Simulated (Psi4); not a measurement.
**Field calculation, with input and output: PHF$_{3}$ (charge +1) (part 1 of 2)**

- system: PHF$_{3}$, charge +1
- method: SCS-DLPNO-MP2/DZ, RHF, in an applied electric field (Psi4 1.11)

The geometry comes from this level: GFN2-xTB.

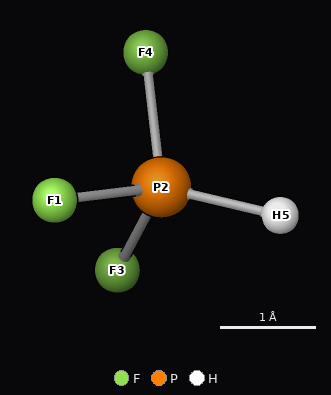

**Figure 1.** The input geometry (ball-and-stick view, seen at a tilt; atoms are numbered from 1 in the order of the input). Bond lengths as drawn: F–P 1.52 Å and H–P 1.37 Å.

## Input (calc.py)
```python
import psi4

psi4.set_memory('1600 MB')
psi4.set_num_threads(1)
psi4.core.set_output_file('f3hp.out', False)

m = psi4.geometry("""
1 1
F     -1.24085087    -0.10894271     2.50708075
P      0.13129817     0.15741419    -0.00980768
F      1.31175339    -2.43719868    -0.41968928
F     -2.00233490     0.24768640    -1.94084322
H      1.80011531     2.14105970    -0.13675948
units bohr
symmetry c1
no_reorient
no_com
""")

psi4.set_options({
    'basis': 'DZ',
    'scf_type': 'df',
    'freeze_core': True,
    'pno_convergence': 'tight',
    'perturb_h': True,
    'perturb_with': 'dipole',
    'perturb_dipole': [0.005, 0.0, 0.0],
})

e_tot, wfn = psi4.energy('scs-dlpno-mp2', return_wfn=True)
print(f'scs-dlpno-mp2 energy: {e_tot:.10f} Eh')
```

Launch command:
```bash
python calc.py
```

## The program's output
```
=> Loading Basis Set <=

    Name: DZ
    Role: ORBITAL
    Keyword: BASIS

         ---------------------------------------------------------
                                   SCF
                              RHF Reference
                        1 Threads,   1525 MiB Core
         ---------------------------------------------------------

  ==> Geometry <==

    Molecular point group: c1
    Full point group: C1

    Geometry (in Bohr), charge = 1, multiplicity = 1:

       Center              X                  Y                   Z               Mass
    ------------   -----------------  -----------------  -----------------  -----------------
         F           -1.240850870000    -0.108942710000     2.507080750000    18.998403162730
         P            0.131298170000     0.157414190000    -0.009807680000    30.973761998420
         F            1.311753390000    -2.437198680000    -0.419689280000    18.998403162730
         F           -2.002334900000     0.247686400000    -1.940843220000    18.998403162730
         H            1.800115310000     2.141059700000    -0.136759480000     1.007825032230

  Running in c1 symmetry.

  Rotational constants: A =      0.23059  B =      0.23044  C =      0.15457 [cm^-1]
  Rotational constants: A =   6912.81953  B =   6908.34894  C =   4633.92231 [MHz]
  Nuclear repulsion =  205.891151146570706

  Charge       = 1
  Multiplicity = 1
  Electrons    = 42
  Nalpha       = 21
  Nbeta        = 21

  ==> Algorithm <==

  SCF Algorithm Type is DF.
  DIIS enabled.
  MOM disabled.
  Fractional occupation disabled.
  Guess Type is SAD.
  Energy threshold   = 1.00e-08
  Density threshold  = 1.00e-08
  Integral threshold = 1.00e-12

  ==> Primary Basis <==

  Basis Set: DZ
    Blend: DZ
    Number of shells: 30
    Number of basis functions: 50
    Number of Cartesian functions: 50
    Spherical Harmonics?: false
    Max angular momentum: 1

   => Loading Basis Set <=

    Name: (DZ AUX)
    Role: JKFIT
    Keyword: DF_BASIS_SCF

  ==> Integral Setup <==

  DFHelper Memory: AOs need 0.011 GiB; user supplied 1.118 GiB.
  SCF_SUBTYPE=INCORE selected. In-core MEM_DF algorithm will be used.
  Using in-core AOs.

  ==> MemDFJK: Density-Fitted J/K Matrices <==

    J tasked:                   Yes
    K tasked:                   Yes
    wK tasked:                   No
    Memory [MiB]:              1144
    Algorithm:                 Core
    Schwarz Cutoff:           1E-12
    Mask sparsity (%):       2.0000
    Fitting Condition:        1E-10

   => Auxiliary Basis Set <=

  Basis Set: (DZ AUX)
    Blend: DEF2-UNIVERSAL-JKFIT
    Number of shells: 119
    Number of basis functions: 454
    Number of Cartesian functions: 454
    Spherical Harmonics?: false
    Max angular momentum: 4

  Perturbing V by 0.005000 mu(x).
  Minimum eigenvalue in the overlap matrix is 2.8308209140E-02.
  Reciprocal condition number of the overlap matrix is 7.2072741633E-03.
    Using symmetric orthogonalization.

  ==> Pre-Iterations <==

  SCF Guess: Superposition of Atomic Densities via on-the-fly atomic UHF (no occupation information).

   -------------------------
    Irrep   Nso     Nmo
   -------------------------
     A         50      50
   -------------------------
    Total      50      50
   -------------------------

  ==> Iterations <==

                           Total Energy        Delta E     RMS |[F,P]|

   @DF-RHF iter SAD:  -639.54960748497433   -6.39550e+02   0.00000e+00
   @DF-RHF iter   1:  -639.06745025861744    4.82157e-01   9.02019e-03 DIIS/ADIIS
   @DF-RHF iter   2:  -639.17803006439158   -1.10580e-01   4.80675e-03 DIIS/ADIIS
   @DF-RHF iter   3:  -639.19656241188102   -1.85323e-02   8.61912e-04 DIIS/ADIIS
   @DF-RHF iter   4:  -639.19777359819398   -1.21119e-03   2.19696e-04 DIIS/ADIIS
   @DF-RHF iter   5:  -639.19792411962919   -1.50521e-04   6.57746e-05 DIIS
   @DF-RHF iter   6:  -639.19793864210010   -1.45225e-05   1.37800e-05 DIIS
   @DF-RHF iter   7:  -639.19793920357995   -5.61480e-07   4.36906e-06 DIIS
   @DF-RHF iter   8:  -639.19793922231474   -1.87348e-08   9.19984e-07 DIIS
   @DF-RHF iter   9:  -639.19793922373003   -1.41529e-09   1.77282e-07 DIIS
   @DF-RHF iter  10:  -639.19793922383451   -1.04478e-10   3.49210e-08 DIIS
   @DF-RHF iter  11:  -639.19793922384008   -5.57066e-12   6.18076e-09 DIIS
  Energy and wave function converged.

  ==> Post-Iterations <==

    Orbital Energies [Eh]
    ---------------------

    Doubly Occupied:

       1A    -80.572068     2A    -26.646359     3A    -26.640372
       4A    -26.638534     5A     -8.107857     6A     -6.001694
       7A     -6.001668     8A     -6.000359     9A     -2.036163
      10A     -1.967474    11A     -1.962485    12A     -1.263896
      13A     -1.120121    14A     -1.088125    15A     -1.086732
      16A     -1.008660    17A     -1.005952    18A     -0.975301
      19A     -0.973717    20A     -0.969223    21A     -0.937437

    Virtual:

      22A     -0.136760    23A     -0.136323    24A     -0.128624
      25A      0.018397    26A      0.182334    27A      0.293869
      28A      0.320450    29A      0.320972    30A      0.683925
      31A      0.685589    32A      0.781847    33A      0.844878
      34A      0.861540    35A      0.870244    36A      0.954393
      37A      1.025696    38A      1.029035    39A      1.042522
      40A      1.566573    41A      1.571735    42A      2.070703
      43A      4.747797    44A      4.748034    45A      4.767712
      46A      6.432838    47A     54.717916    48A     54.722798
      49A     54.901902    50A    169.956154

    Final Occupation by Irrep:
              A
    DOCC [    21 ]
    NA   [    21 ]
    NB   [    21 ]

  @DF-RHF Final Energy:  -639.19793922384008

   => Energetics <=

    Nuclear Repulsion Energy =            205.8911511465707065
    One-Electron Energy =               -1284.1697874151577707
    Two-Electron Energy =                 439.0806970447469553
    Total Energy =                       -639.1979392238399669

Computation Completed

Properties will be evaluated at   0.000000,   0.000000,   0.000000 [a0]

Properties computed using the SCF density matrix

 Multipole Moments:

 ------------------------------------------------------------------------------------
     Multipole            Electronic (a.u.)      Nuclear  (a.u.)        Total (a.u.)
 ------------------------------------------------------------------------------------

 L = 1.  Multiply by 2.5417464519 to convert [e a0] to [Debye]
 Dipole X            :         14.5432481          -13.6133036            0.9299445
 Dipole Y            :         17.3783781          -16.1838224            1.1945558
 Dipole Z            :         -1.1106678            1.0350596           -0.0756082
 Magnitude           :                                                    1.5157430

 ------------------------------------------------------------------------------------

	total time  =          1 seconds =       0.02 minutes

  //>>>>>>>>>>>>>>>>>>>>>>>>>>>>>>>>>>>//
  //             DLPNO-MP2             //
  //<<<<<<<<<<<<<<<<<<<<<<<<<<<<<<<<<<<//

   => Loading Basis Set <=

    Name: (DZ AUX)
    Role: RIFIT
    Keyword: DF_BASIS_MP2

   --------------------------------------------
                     DLPNO-MP2
   --------------------------------------------

  DLPNO convergence set to TIGHT.

  Detailed DLPNO thresholds and cutoffs:
    T_CUT_DO     = 5.000e-03
    T_CUT_PNO    = 1.000e-09
    T_CUT_DO_IJ  = 1.000e-05
    T_CUT_PRE    = 1.000e-06
    T_CUT_DO_PRE = 3.000e-02
    T_CUT_MKN    = 1.000e-03
    T_CUT_CLMO   = 1.000e-04
    T_CUT_CPAO   = 1.000e-04
    S_CUT        = 1.000e-08
    F_CUT        = 1.000e-05

  ==> Boys Localizer <==

    Convergence =   1.000E-12
    Maxiter     =        1000

    Iteration                   Metric       Residual
    @Boys    0   1.3859759488507063E+01              -
    @Boys    1   7.9628616393957259E+01   4.745310E+00
    @Boys    2   9.0799307295010863E+01   1.402849E-01
    @Boys    3   9.2999943571554240E+01   2.423627E-02
    @Boys    4   9.3047020383550347E+01   5.062026E-04
    @Boys    5   9.3051206570954463E+01   4.499002E-05
    @Boys    6   9.3051811941389531E+01   6.505777E-06
    @Boys    7   9.3051988636171330E+01   1.898886E-06
    @Boys    8   9.3052045784574517E+01   6.141556E-07
    @Boys    9   9.3052094543922152E+01   5.240008E-07
    @Boys   10   9.3052147982088258E+01   5.742822E-07
    @Boys   11   9.3052202579241509E+01   5.867372E-07
    @Boys   12   9.3052249373340743E+01   5.028801E-07
    @Boys   13   9.3052313906443317E+01   6.935147E-07
    @Boys   14   9.3052369749314664E+01   6.001234E-07
    @Boys   15   9.3052414619916618E+01   4.822081E-07
    @Boys   16   9.3052475307775538E+01   6.521900E-07
    @Boys   17   9.3052526967170479E+01   5.551641E-07
    @Boys   18   9.3052579158616254E+01   5.608816E-07
    @Boys   19   9.3052633713557725E+01   5.862808E-07
    @Boys   20   9.3052709767924668E+01   8.173263E-07
    @Boys   21   9.3052770183923144E+01   6.492664E-07
    @Boys   22   9.3052836215849638E+01   7.096181E-07
    @Boys   23   9.3052892590424790E+01   6.058340E-07
    @Boys   24   9.3052943586430956E+01   5.480325E-07
    @Boys   25   9.3053009720935307E+01   7.107191E-07
    @Boys   26   9.3053093911780479E+01   9.047622E-07
    @Boys   27   9.3053153877843428E+01   6.444285E-07
    @Boys   28   9.3053232173639799E+01   8.414094E-07
    @Boys   29   9.3053313363221037E+01   8.725068E-07
    @Boys   30   9.3053375471711433E+01   6.674506E-07
    @Boys   31   9.3053440188625572E+01   6.954816E-07
    @Boys   32   9.3053523672059640E+01   8.971558E-07
    @Boys   33   9.3053614766911352E+01   9.789511E-07
    @Boys   34   9.3053679061060706E+01   6.909366E-07
    @Boys   35   9.3053761796699419E+01   8.891173E-07
    @Boys   36   9.3053850307379435E+01   9.511779E-07
    @Boys   37   9.3053937727549226E+01   9.394578E-07
    @Boys   38   9.3054017265415183E+01   8.547501E-07
    @Boys   39   9.3054118237665278E+01   1.085093E-06
    @Boys   40   9.3054196352193884E+01   8.394527E-07
    @Boys   41   9.3054278913638910E+01   8.872404E-07
    @Boys   42   9.3054373780826765E+01   1.019482E-06
    @Boys   43   9.3054437126441201E+01   6.807376E-07
    @Boys   44   9.3054527634863206E+01   9.726395E-07
    @Boys   45   9.3054592582146967E+01   6.979487E-07
    @Boys   46   9.3054675848858409E+01   8.948157E-07
    @Boys   47   9.3054763844049774E+01   9.456289E-07
    @Boys   48   9.3054847237480899E+01   8.961758E-07
    @Boys   49   9.3054917946973120E+01   7.598690E-07
    @Boys   50   9.3055012163021033E+01   1.012478E-06
    @Boys   51   9.3055099548850322E+01   9.390771E-07
    @Boys   52   9.3055182147020844E+01   8.876265E-07
    @Boys   53   9.3055274382691465E+01   9.911933E-07
    @Boys   54   9.3055339749109237E+01   7.024472E-07
    @Boys   55   9.3055424504025808E+01   9.108012E-07
    @Boys   56   9.3055509811073335E+01   9.167337E-07
    @Boys   57   9.3055604946196325E+01   1.022348E-06
    @Boys   58   9.3055676476109994E+01   7.686793E-07
    @Boys   59   9.3055761167639474E+01   9.101167E-07
    @Boys   60   9.3055839212376441E+01   8.386879E-07
    @Boys   61   9.3055920315827933E+01   8.715568E-07
    @Boys   62   9.3055985425053933E+01   6.996785E-07
    @Boys   63   9.3056052348108182E+01   7.191698E-07
    @Boys   64   9.3056127717204816E+01   8.099322E-07
    @Boys   65   9.3056195456903211E+01   7.279445E-07
    @Boys   66   9.3056253434439498E+01   6.230379E-07
    @Boys   67   9.3056325555521880E+01   7.750267E-07
    @Boys   68   9.3056410365087785E+01   9.113788E-07
    @Boys   69   9.3056483810611383E+01   7.892581E-07
    @Boys   70   9.3056557552492563E+01   7.924422E-07
    @Boys   71   9.3056632444499257E+01   8.048010E-07
    @Boys   72   9.3056718667026075E+01   9.265597E-07
    @Boys   73   9.3056779064410222E+01   6.490384E-07
    @Boys   74   9.3056852640055325E+01   7.906533E-07
    @Boys   75   9.3056927149059149E+01   8.006826E-07
    @Boys   76   9.3057002375328977E+01   8.083898E-07
    @Boys   77   9.3057081827030430E+01   8.537961E-07
    @Boys   78   9.3057143975707447E+01   6.678554E-07
    @Boys   79   9.3057221834396358E+01   8.366761E-07
    @Boys   80   9.3057283419964165E+01   6.618032E-07
    @Boys   81   9.3057351064797956E+01   7.269161E-07
    @Boys   82   9.3057440633728120E+01   9.625132E-07
    @Boys   83   9.3057507558807018E+01   7.191803E-07
    @Boys   84   9.3057605513524464E+01   1.052626E-06
    @Boys   85   9.3057697798406736E+01   9.916963E-07
    @Boys   86   9.3057767565816562E+01   7.497221E-07
    @Boys   87   9.3057849087883895E+01   8.760372E-07
    @Boys   88   9.3057931152593000E+01   8.818677E-07
    @Boys   89   9.3058005411574669E+01   7.979866E-07
    @Boys   90   9.3058072587254173E+01   7.218689E-07
    @Boys   91   9.3058137277307537E+01   6.951579E-07
    @Boys   92   9.3058228424747853E+01   9.794677E-07
    @Boys   93   9.3058334033378941E+01   1.134866E-06
    @Boys   94   9.3058410237846374E+01   8.188892E-07
    @Boys   95   9.3058479296575882E+01   7.421009E-07
    @Boys   96   9.3058565833838657E+01   9.299235E-07
    @Boys   97   9.3058664917427762E+01   1.064744E-06
    @Boys   98   9.3058744792858363E+01   8.583342E-07
    @Boys   99   9.3058844747643377E+01   1.074104E-06
    @Boys  100   9.3058937874215189E+01   1.000728E-06
    @Boys  101   9.3059013907165138E+01   8.170408E-07
    @Boys  102   9.3059100328840131E+01   9.286760E-07
    @Boys  103   9.3059196045089010E+01   1.028553E-06
    @Boys  104   9.3059301587768658E+01   1.134146E-06
    @Boys  105   9.3059396796429567E+01   1.023097E-06
    @Boys  106   9.3059477481680247E+01   8.670296E-07
    @Boys  107   9.3059568310833100E+01   9.760333E-07
    @Boys  108   9.3059638357279212E+01   7.527055E-07
    @Boys  109   9.3059715652484300E+01   8.305986E-07
    @Boys  110   9.3059788509115165E+01   7.829019E-07
    @Boys  111   9.3059846190441988E+01   6.198308E-07
    @Boys  112   9.3059907189780162E+01   6.554851E-07
    @Boys  113   9.3060003219282891E+01   1.031911E-06
    @Boys  114   9.3060070676327825E+01   7.248769E-07
    @Boys  115   9.3060158997486894E+01   9.490769E-07
    @Boys  116   9.3060241012827191E+01   8.813153E-07
    @Boys  117   9.3060343522173312E+01   1.101538E-06
    @Boys  118   9.3060403891827818E+01   6.487151E-07
    @Boys  119   9.3060455900994171E+01   5.588754E-07
    @Boys  120   9.3060515485708081E+01   6.402796E-07
    @Boys  121   9.3060566996416782E+01   5.535184E-07
    @Boys  122   9.3060645083002015E+01   8.390942E-07
    @Boys  123   9.3060717580343379E+01   7.790333E-07
    @Boys  124   9.3060786180990817E+01   7.371601E-07
    @Boys  125   9.3060839556721760E+01   5.735577E-07
    @Boys  126   9.3060889158804429E+01   5.330070E-07
    @Boys  127   9.3060961266816776E+01   7.748477E-07
    @Boys  128   9.3061010218680394E+01   5.260193E-07
    @Boys  129   9.3061080743967068E+01   7.578393E-07
    @Boys  130   9.3061126996375151E+01   4.970113E-07
    @Boys  131   9.3061170451390055E+01   4.669513E-07
    @Boys  132   9.3061226214800797E+01   5.992124E-07
    @Boys  133   9.3061273655157606E+01   5.097758E-07
    @Boys  134   9.3061316991955437E+01   4.656803E-07
    @Boys  135   9.3061375043709830E+01   6.238011E-07
    @Boys  136   9.3061413620781110E+01   4.145336E-07
    @Boys  137   9.3061459343120163E+01   4.913136E-07
    @Boys  138   9.3061495673272844E+01   3.903888E-07
    @Boys  139   9.3061537344139396E+01   4.477777E-07
    @Boys  140   9.3061567616620550E+01   3.252953E-07
    @Boys  141   9.3061616180194065E+01   5.218435E-07
    @Boys  142   9.3061653887128088E+01   4.051825E-07
    @Boys  143   9.3061691054532190E+01   3.993847E-07
    @Boys  144   9.3061719834121334E+01   3.092528E-07
    @Boys  145   9.3061754985239872E+01   3.777183E-07
    @Boys  146   9.3061777121510090E+01   2.378665E-07
    @Boys  147   9.3061809103589951E+01   3.436650E-07
    @Boys  148   9.3061835981363942E+01   2.888164E-07
```

Time and hardware: the Psi4 run behind this (5 atoms in its input) took 2.6 s of wall time on one thread of Intel Xeon Platinum 8375C (Ice Lake). The host was shared with other jobs.
